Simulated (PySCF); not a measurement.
Geometry relaxation, with input and output: GeClF (charge +1)

System: GeClF, charge +1, multiplicity 2.
Method: HF/3-21G, UHF (PySCF 2.14.0).

The atoms were displaced at random from an optimised geometry. The geometry is that of the parent species in another charge or spin state.

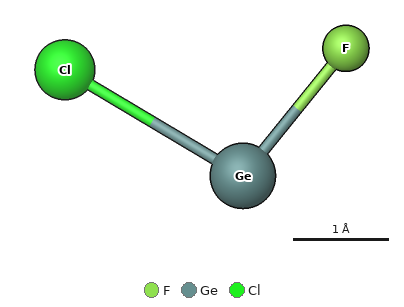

**Figure 1.** The structure as given in the input (ball-and-stick view, seen on its broad side). Sticks mark near contacts. Bond lengths as drawn: Cl–Ge 2.20 Å and F–Ge 1.73 Å.

## Summary

| quantity | value |
| --- | --- |
| outcome | converged |
| total energy | −2621.270550 hartree |
| basis functions | 44 |
| ⟨S²⟩ | 0.801 |
| zero-point energy | 0.002697 hartree |
| wavenumbers, lowest and highest | 103 and 918 cm⁻¹ |
| hardware | 1 thread of Arm Neoverse V1, 24 GiB of memory available, shared host |
| wall time | 13 s |
| peak memory | 0.14 GiB |

## Remarks

Further notes kept with the run: dipole of an ion depends on the origin.

## Input file (job.py)
```python
import numpy
from pyscf import gto, symm
from pyscf.hessian import thermo
from pyscf.geomopt.geometric_solver import kernel as optimise

mol = gto.M(
    atom='F 0.085141 1.419888 0.212906; Ge -0.778011 0.057667 -0.410778; Cl 0.623299 -1.521649 0.194264',
    verbose=3,
    basis='3-21g',
    charge=1,
    spin=1,
    max_memory=1860,
)

hf = mol.UHF()
hf.conv_tol = 1e-10
hf = hf.newton()
converged, mol_eq = optimise(hf, maxsteps=80)
print('converged:', converged)
print(mol_eq.tostring())

hf.reset(mol_eq)
mol = mol_eq
hf.kernel()
e_final = hf.e_tot
print('Final energy', e_final)
hess = hf.Hessian().kernel()
modes = thermo.harmonic_analysis(mol, hess)
print('frequencies (1/cm)', numpy.round(modes['freq_wavenumber'], 1))
symm.geom.TOLERANCE = 1e-3  # for the symmetry number
th = thermo.thermo(hf, modes['freq_au'], 298.15, 101325)
thermo.dump_thermo(mol, th)
```

Launched with:
```bash
OMP_NUM_THREADS=1 python job.py
```

## Output
```
#|     Arguments passed to driver run_optimizer():      |#
customengine              <pyscf.geomopt.geometric_solver.PySCFEngine object>
maxiter                   80
----------------------------------------------------------
Custom engine selected.
Bonds will be generated from interatomic distances less than 1.20 times sum of covalent radii
9 internal coordinates being used (instead of 9 Cartesians)
Internal coordinate system (atoms numbered from 1):
Distance 1-2
Distance 2-3
Angle 1-2-3
Translation-X 1-3
Translation-Y 1-3
Translation-Z 1-3
Rotation-A 1-3
Rotation-B 1-3
Rotation-C 1-3
<class 'geometric.internal.Distance'> : 2
<class 'geometric.internal.Angle'> : 1
<class 'geometric.internal.TranslationX'> : 1
<class 'geometric.internal.TranslationY'> : 1
<class 'geometric.internal.TranslationZ'> : 1
<class 'geometric.internal.RotationA'> : 1
<class 'geometric.internal.RotationB'> : 1
<class 'geometric.internal.RotationC'> : 1
> ===== Optimization Info: ====
> Job type: Energy minimization
> Maximum number of optimization cycles: 80
> Initial / maximum trust radius (Angstrom): 0.100 / 0.300
> Convergence Criteria:
> Will converge when all 5 criteria are reached:
>  |Delta-E| < 1.00e-06
>  RMS-Grad  < 3.00e-04
>  Max-Grad  < 4.50e-04
>  RMS-Disp  < 1.20e-03
>  Max-Disp  < 1.80e-03
> === End Optimization Info ===

Geometry optimization cycle 1
Cartesian coordinates (Angstrom)
 Atom        New coordinates             dX        dY        dZ
   F   0.085141   1.419888   0.212906    0.000000  0.000000  0.000000
  Ge  -0.778011   0.057667  -0.410778    0.000000  0.000000  0.000000
  Cl   0.623299  -1.521649   0.194264    0.000000  0.000000  0.000000

WARN: Mole.unit (angstrom) is changed to Bohr

WARN: HOMO -0.33776974636832 >= LUMO -0.33776974636832

converged SCF energy = -2621.25841065966  <S^2> = 0.79047653  2S+1 = 2.040075
--------------- SecondOrderUHF_Scanner gradients ---------------
         x                y                z
0 F     0.0353145233     0.0320215976     0.0229681969
1 Ge    -0.0313157271    -0.0511335953    -0.0228116263
2 Cl    -0.0039987962     0.0191119977    -0.0001565706
----------------------------------------------
cycle 1: E = -2621.25841066  dE = -2621.26  norm(grad) = 0.0854225
Step    0 : Gradient = 4.932e-02/6.415e-02 (rms/max) Energy = -2621.2584106597
Hessian Eigenvalues: 5.00000e-02 5.00000e-02 5.00000e-02 ... 1.91993e-01 2.50000e-01 3.26079e-01

Geometry optimization cycle 2
Cartesian coordinates (Angstrom)
 Atom        New coordinates             dX        dY        dZ
   F   0.008507   1.487206   0.177770   -0.076634  0.067318 -0.035136
  Ge  -0.696454   0.100757  -0.361052    0.081557  0.043090  0.049726
  Cl   0.618376  -1.632058   0.179674   -0.004923 -0.110409 -0.014590
converged SCF energy = -2621.26873101742  <S^2> = 0.79298306  2S+1 = 2.0425308
--------------- SecondOrderUHF_Scanner gradients ---------------
         x                y                z
0 F     0.0011468877    -0.0107527917    -0.0005217321
1 Ge    -0.0008173435     0.0033432731    -0.0000925403
2 Cl    -0.0003295442     0.0074095187     0.0006142724
----------------------------------------------
cycle 2: E = -2621.26873102  dE = -0.0103204  norm(grad) = 0.0135813
Step    1 : Displace = 1.081e-01/1.115e-01 (rms/max) Trust = 1.000e-01 (=) Grad = 7.841e-03/1.083e-02 (rms/max) E (change) = -2621.2687310174 (-1.032e-02) Quality = 1.194
Hessian Eigenvalues: 5.00000e-02 5.00000e-02 5.00000e-02 ... 1.53337e-01 2.03964e-01 4.23667e-01

Geometry optimization cycle 3
Cartesian coordinates (Angstrom)
 Atom        New coordinates             dX        dY        dZ
   F  -0.032722   1.557152   0.162492   -0.041229  0.069945 -0.015278
  Ge  -0.648772   0.106724  -0.334046    0.047682  0.005967  0.027006
  Cl   0.611923  -1.707970   0.167945   -0.006453 -0.075912 -0.011728
converged SCF energy = -2621.27040216921  <S^2> = 0.79602483  2S+1 = 2.0455071
--------------- SecondOrderUHF_Scanner gradients ---------------
         x                y                z
0 F     0.0004443505    -0.0028031072    -0.0000556294
1 Ge    -0.0003663954     0.0008099560    -0.0001155208
2 Cl    -0.0000779551     0.0019931512     0.0001711502
----------------------------------------------
cycle 3: E = -2621.27040217  dE = -0.00167115  norm(grad) = 0.00358742
Step    2 : Displace = 7.258e-02/8.338e-02 (rms/max) Trust = 1.414e-01 (+) Grad = 2.071e-03/2.839e-03 (rms/max) E (change) = -2621.2704021692 (-1.671e-03) Quality = 1.243
Hessian Eigenvalues: 5.00000e-02 5.00000e-02 5.00000e-02 ... 1.17941e-01 2.01183e-01 4.12860e-01

Geometry optimization cycle 4
Cartesian coordinates (Angstrom)
 Atom        New coordinates             dX        dY        dZ
   F  -0.047487   1.580554   0.156844   -0.014765  0.023403 -0.005648
  Ge  -0.631506   0.109270  -0.324226    0.017266  0.002546  0.009820
  Cl   0.609422  -1.733918   0.163773   -0.002501 -0.025948 -0.004172
converged SCF energy = -2621.27053737025  <S^2> = 0.79734797  2S+1 = 2.0468004
--------------- SecondOrderUHF_Scanner gradients ---------------
         x                y                z
0 F     0.0000379292    -0.0001611799     0.0000036458
1 Ge     0.0002793838    -0.0004309509     0.0001081515
2 Cl    -0.0003173130     0.0005921308    -0.0001117973
----------------------------------------------
cycle 4: E = -2621.27053737  dE = -0.000135201  norm(grad) = 0.000875618
Step    3 : Displace = 2.513e-02/2.848e-02 (rms/max) Trust = 2.000e-01 (+) Grad = 5.055e-04/6.810e-04 (rms/max) E (change) = -2621.2705373703 (-1.352e-04) Quality = 1.093
Hessian Eigenvalues: 5.00000e-02 5.00000e-02 5.00000e-02 ... 1.02685e-01 2.07334e-01 4.12936e-01

Geometry optimization cycle 5
Cartesian coordinates (Angstrom)
 Atom        New coordinates             dX        dY        dZ
   F  -0.049193   1.583323   0.156198   -0.001707  0.002768 -0.000646
  Ge  -0.630025   0.110120  -0.323316    0.001481  0.000850  0.000910
  Cl   0.609648  -1.737537   0.163509    0.000226 -0.003619 -0.000264
converged SCF energy = -2621.27054073002  <S^2> = 0.79778228  2S+1 = 2.0472247
--------------- SecondOrderUHF_Scanner gradients ---------------
         x                y                z
0 F    -0.0000420452     0.0000395691    -0.0000189941
1 Ge     0.0003581241    -0.0004421556     0.0001504840
2 Cl    -0.0003160789     0.0004025865    -0.0001314900
----------------------------------------------
cycle 5: E = -2621.27054073  dE = -3.35977e-06  norm(grad) = 0.000793326
Step    4 : Displace = 3.052e-03/3.641e-03 (rms/max) Trust = 2.828e-01 (+) Grad = 4.580e-04/5.886e-04 (rms/max) E (change) = -2621.2705407300 (-3.360e-06) Quality = 1.392
Hessian Eigenvalues: 5.00000e-02 5.00000e-02 5.00000e-02 ... 5.50809e-02 2.29267e-01 4.21849e-01

Geometry optimization cycle 6
Cartesian coordinates (Angstrom)
 Atom        New coordinates             dX        dY        dZ
   F  -0.050111   1.585129   0.155885   -0.000918  0.001806 -0.000313
  Ge  -0.629991   0.111314  -0.323168    0.000035  0.001194  0.000147
  Cl   0.610531  -1.740537   0.163675    0.000883 -0.003000  0.000166
converged SCF energy = -2621.27054350926  <S^2> = 0.79841914  2S+1 = 2.0478468
--------------- SecondOrderUHF_Scanner gradients ---------------
         x                y                z
0 F    -0.0000683203     0.0001588062    -0.0000207047
1 Ge     0.0003337846    -0.0003997619     0.0001415834
2 Cl    -0.0002654643     0.0002409556    -0.0001208787
----------------------------------------------
cycle 6: E = -2621.27054351  dE = -2.77924e-06  norm(grad) = 0.000681708
Step    5 : Displace = 2.269e-03/3.141e-03 (rms/max) Trust = 3.000e-01 (+) Grad = 3.936e-04/5.397e-04 (rms/max) E (change) = -2621.2705435093 (-2.779e-06) Quality = 1.559
Hessian Eigenvalues: 2.42927e-02 5.00000e-02 5.00000e-02 ... 5.00000e-02 2.21338e-01 4.31133e-01

Geometry optimization cycle 7
Cartesian coordinates (Angstrom)
 Atom        New coordinates             dX        dY        dZ
   F  -0.050572   1.586682   0.155797   -0.000460  0.001553 -0.000088
  Ge  -0.631640   0.113547  -0.323840   -0.001650  0.002234 -0.000672
  Cl   0.612641  -1.744324   0.164435    0.002110 -0.003787  0.000760
converged SCF energy = -2621.27054725715  <S^2> = 0.79959273  2S+1 = 2.0489927
--------------- SecondOrderUHF_Scanner gradients ---------------
         x                y                z
0 F    -0.0000698972     0.0001840649    -0.0000188614
1 Ge     0.0002186232    -0.0002373517     0.0000953667
2 Cl    -0.0001487260     0.0000532868    -0.0000765053
----------------------------------------------
cycle 7: E = -2621.27054726  dE = -3.74789e-06  norm(grad) = 0.000427972
Step    6 : Displace = 3.164e-03/4.363e-03 (rms/max) Trust = 3.000e-01 (=) Grad = 2.471e-04/3.365e-04 (rms/max) E (change) = -2621.2705472571 (-3.748e-06) Quality = 1.405
Hessian Eigenvalues: 1.61825e-02 5.00000e-02 5.00000e-02 ... 5.00000e-02 1.92767e-01 4.24916e-01

Geometry optimization cycle 8
Cartesian coordinates (Angstrom)
 Atom        New coordinates             dX        dY        dZ
   F  -0.050097   1.586694   0.156061    0.000474  0.000011  0.000263
  Ge  -0.634068   0.115281  -0.324996   -0.002427  0.001733 -0.001156
  Cl   0.614594  -1.746069   0.165327    0.001953 -0.001745  0.000892
converged SCF energy = -2621.27054917456  <S^2> = 0.80048502  2S+1 = 2.0498634
--------------- SecondOrderUHF_Scanner gradients ---------------
         x                y                z
0 F    -0.0000348065     0.0000951268    -0.0000090196
1 Ge     0.0000853424    -0.0000848897     0.0000380622
2 Cl    -0.0000505358    -0.0000102371    -0.0000290426
----------------------------------------------
cycle 8: E = -2621.27054917  dE = -1.91741e-06  norm(grad) = 0.000172576
Step    7 : Displace = 2.454e-03/3.236e-03 (rms/max) Trust = 3.000e-01 (=) Grad = 9.964e-05/1.262e-04 (rms/max) E (change) = -2621.2705491746 (-1.917e-06) Quality = 1.318
Hessian Eigenvalues: 1.36317e-02 5.00000e-02 5.00000e-02 ... 5.00000e-02 1.53768e-01 4.17349e-01

Geometry optimization cycle 9
Cartesian coordinates (Angstrom)
 Atom        New coordinates             dX        dY        dZ
   F  -0.049589   1.586242   0.156293    0.000508 -0.000451  0.000232
  Ge  -0.635485   0.115983  -0.325704   -0.001418  0.000702 -0.000708
  Cl   0.615504  -1.746319   0.165803    0.000910 -0.000250  0.000476
converged SCF energy = -2621.27054952793  <S^2> = 0.80084207  2S+1 = 2.0502118
--------------- SecondOrderUHF_Scanner gradients ---------------
         x                y                z
0 F    -0.0000071115     0.0000190552    -0.0000018837
1 Ge     0.0000132923    -0.0000109560     0.0000061718
2 Cl    -0.0000061808    -0.0000080991    -0.0000042881
----------------------------------------------
cycle 9: E = -2621.27054953  dE = -3.53375e-07  norm(grad) = 2.95672e-05
Step    8 : Displace = 1.239e-03/1.744e-03 (rms/max) Trust = 3.000e-01 (=) Grad = 1.707e-05/2.043e-05 (rms/max) E (change) = -2621.2705495279 (-3.534e-07) Quality = 1.143
Hessian Eigenvalues: 1.34266e-02 5.00000e-02 5.00000e-02 ... 5.00000e-02 1.33563e-01 4.14441e-01

Geometry optimization cycle 10
Cartesian coordinates (Angstrom)
 Atom        New coordinates             dX        dY        dZ
   F  -0.049464   1.586090   0.156346    0.000125 -0.000152  0.000053
  Ge  -0.635728   0.116051  -0.325831   -0.000243  0.000068 -0.000127
  Cl   0.615622  -1.746235   0.165877    0.000118  0.000084  0.000074
converged SCF energy = -2621.27054953849  <S^2> = 0.80087785  2S+1 = 2.0502467
--------------- SecondOrderUHF_Scanner gradients ---------------
         x                y                z
0 F    -0.0000006959     0.0000026895    -0.0000000957
1 Ge     0.0000002987     0.0000000139     0.0000001666
2 Cl     0.0000003972    -0.0000027034    -0.0000000710
----------------------------------------------
cycle 10: E = -2621.27054954  dE = -1.05524e-08  norm(grad) = 3.91343e-06
```

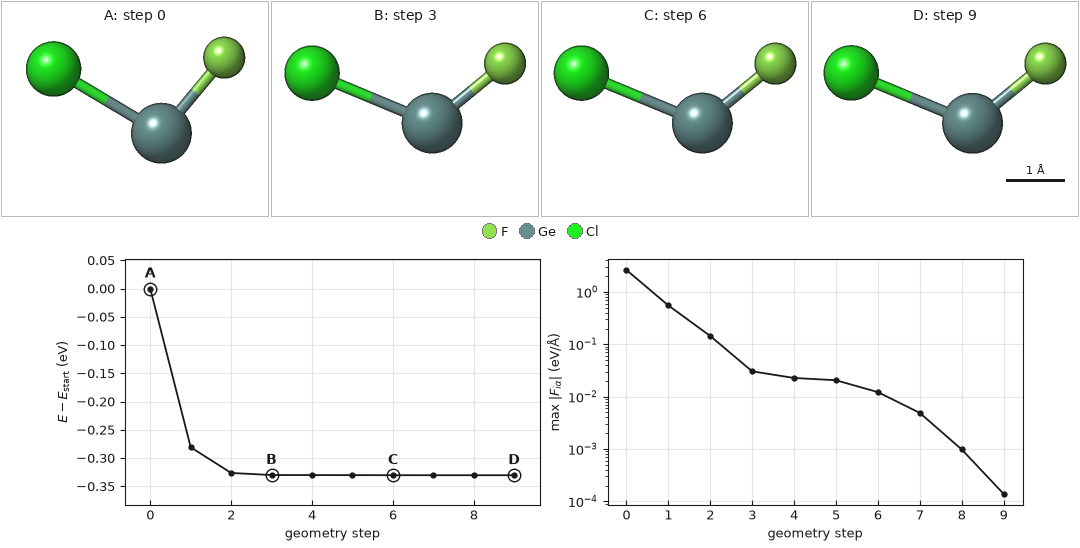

**Figure 2.** Frames of the relaxation (ball-and-stick view, seen at a tilt) above the curves, on which the letters mark them (steps are counted from 0).

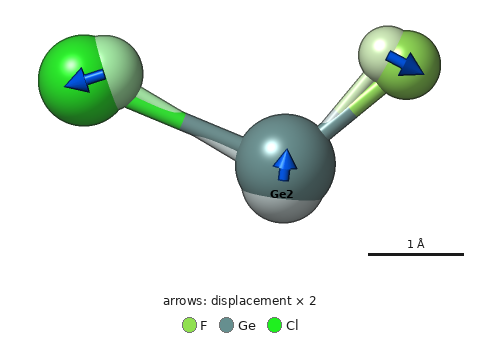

**Figure 3.** Start (faint) and end (solid) with the displacements as blue arrows, magnified 2 times (ball-and-stick view, seen at a tilt). The two geometries are laid on each other by the best rigid fit. Over 9 geometry steps the energy falls by 0.330 eV. Largest force component: 2.6 eV/Å at the start, 0.00014 eV/Å at the end. The atom that moves furthest after the best rigid fit is Cl3 (0.23 Å). By element the largest moves are Cl 0.23 Å, F 0.22 Å, Ge 0.18 Å. Distances before and after: Ge2–Cl3 2.196 → 2.297 Å, F1–Ge2 1.729 → 1.654 Å. Among the angles that change: F1–Ge2–Cl3 98.5° → 117.7°. (Atoms are counted from 1 in the order of the input.)

```
Step    9 : Displace = 2.217e-04/2.830e-04 (rms/max) Trust = 3.000e-01 (=) Grad = 2.259e-06/2.780e-06 (rms/max) E (change) = -2621.2705495385 (-1.055e-08) Quality = 1.075
Hessian Eigenvalues: 1.34266e-02 5.00000e-02 5.00000e-02 ... 5.00000e-02 1.33563e-01 4.14441e-01
Converged! =D

converged: True
F          -0.04946410        1.58608989        0.15634619
Ge         -0.63572846        0.11605092       -0.32583142
Cl          0.61562155       -1.74623481        0.16587723

WARN: HOMO -0.321616633216367 >= LUMO -0.321616633216367

converged SCF energy = -2621.27054953848  <S^2> = 0.80087684  2S+1 = 2.0502457
Final energy -2621.270549538478
frequencies (1/cm) [103.3 162.1 918.4]
temperature 298.1500 [K]
pressure 101325.00 [Pa]
Rotational constants [GHz] 20.01605 2.92870 2.55487
Symmetry number 1
Zero-point energy (ZPE) 0.00270 [Eh]   7081.000 [J/mol]
                           tot       elec      trans        rot        vib
Entropy [J/mol/K]       305.564      5.763    169.169    105.338     25.294
Cv [J/mol/K]             42.980      0.000     12.472     12.472     18.036
Cp [J/mol/K]             51.294      0.000     20.786     12.472     18.036
Internal energy [J/mol]                      3718.434   3718.434  10759.753
Internal energy [Eh]   -2621.26362  -2621.27055
Enthalpy [J/mol]                             6197.391   3718.434  10759.753
Enthalpy [Eh]          -2621.26267
Gibbs free energy [J/mol]                  -44240.263 -27688.156   3218.488
Gibbs free energy [Eh] -2621.29737
```

## Trajectory as extended XYZ (Å, eV, eV/Å), 10 frames, from step=0 to step=9
```
3
Properties=species:S:1:pos:R:3:forces:R:3 step=0 energy=-71328.07506
F     0.0851    1.4199    0.2129   -1.8159  -1.6466  -1.1811
Ge   -0.7780    0.0577   -0.4108    1.6103   2.6294   1.1730
Cl    0.6233   -1.5216    0.1943    0.2056  -0.9828   0.0081
3
Properties=species:S:1:pos:R:3:forces:R:3 step=1 energy=-71328.35589
F     0.0085    1.4872    0.1778   -0.0590   0.5529   0.0268
Ge   -0.6965    0.1008   -0.3611    0.0420  -0.1719   0.0048
Cl    0.6184   -1.6321    0.1797    0.0169  -0.3810  -0.0316
3
Properties=species:S:1:pos:R:3:forces:R:3 step=2 energy=-71328.40137
F    -0.0327    1.5572    0.1625   -0.0228   0.1441   0.0029
Ge   -0.6488    0.1067   -0.3340    0.0188  -0.0416   0.0059
Cl    0.6119   -1.7080    0.1679    0.0040  -0.1025  -0.0088
3
Properties=species:S:1:pos:R:3:forces:R:3 step=3 energy=-71328.40505
F    -0.0475    1.5806    0.1568   -0.0019   0.0083  -0.0002
Ge   -0.6315    0.1093   -0.3242   -0.0144   0.0222  -0.0056
Cl    0.6094   -1.7339    0.1638    0.0163  -0.0304   0.0057
3
Properties=species:S:1:pos:R:3:forces:R:3 step=4 energy=-71328.40514
F    -0.0492    1.5833    0.1562    0.0022  -0.0020   0.0010
Ge   -0.6300    0.1101   -0.3233   -0.0184   0.0227  -0.0077
Cl    0.6096   -1.7375    0.1635    0.0163  -0.0207   0.0068
3
Properties=species:S:1:pos:R:3:forces:R:3 step=5 energy=-71328.40521
F    -0.0501    1.5851    0.1559    0.0035  -0.0082   0.0011
Ge   -0.6300    0.1113   -0.3232   -0.0172   0.0206  -0.0073
Cl    0.6105   -1.7405    0.1637    0.0137  -0.0124   0.0062
3
Properties=species:S:1:pos:R:3:forces:R:3 step=6 energy=-71328.40532
F    -0.0506    1.5867    0.1558    0.0036  -0.0095   0.0010
Ge   -0.6316    0.1135   -0.3238   -0.0112   0.0122  -0.0049
Cl    0.6126   -1.7443    0.1644    0.0076  -0.0027   0.0039
3
Properties=species:S:1:pos:R:3:forces:R:3 step=7 energy=-71328.40537
F    -0.0501    1.5867    0.1561    0.0018  -0.0049   0.0005
Ge   -0.6341    0.1153   -0.3250   -0.0044   0.0044  -0.0020
Cl    0.6146   -1.7461    0.1653    0.0026   0.0005   0.0015
3
Properties=species:S:1:pos:R:3:forces:R:3 step=8 energy=-71328.40538
F    -0.0496    1.5862    0.1563    0.0004  -0.0010   0.0001
Ge   -0.6355    0.1160   -0.3257   -0.0007   0.0006  -0.0003
Cl    0.6155   -1.7463    0.1658    0.0003   0.0004   0.0002
3
Properties=species:S:1:pos:R:3:forces:R:3 step=9 energy=-71328.40538
F    -0.0495    1.5861    0.1563    0.0000  -0.0001   0.0000
Ge   -0.6357    0.1161   -0.3258    0.0000   0.0000   0.0000
Cl    0.6156   -1.7462    0.1659    0.0000   0.0001   0.0000
```

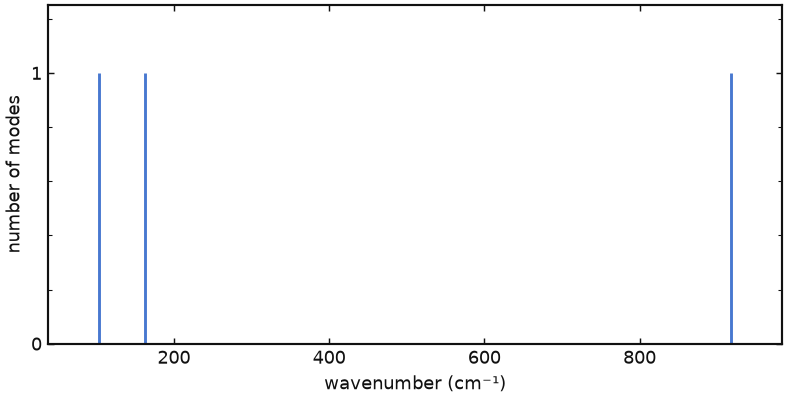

**Figure 4.** Harmonic vibrational wavenumbers from the force constants; neighbouring modes closer than 4 cm⁻¹ are counted in one stick. 3 modes from 103 to 918 cm⁻¹, none imaginary.
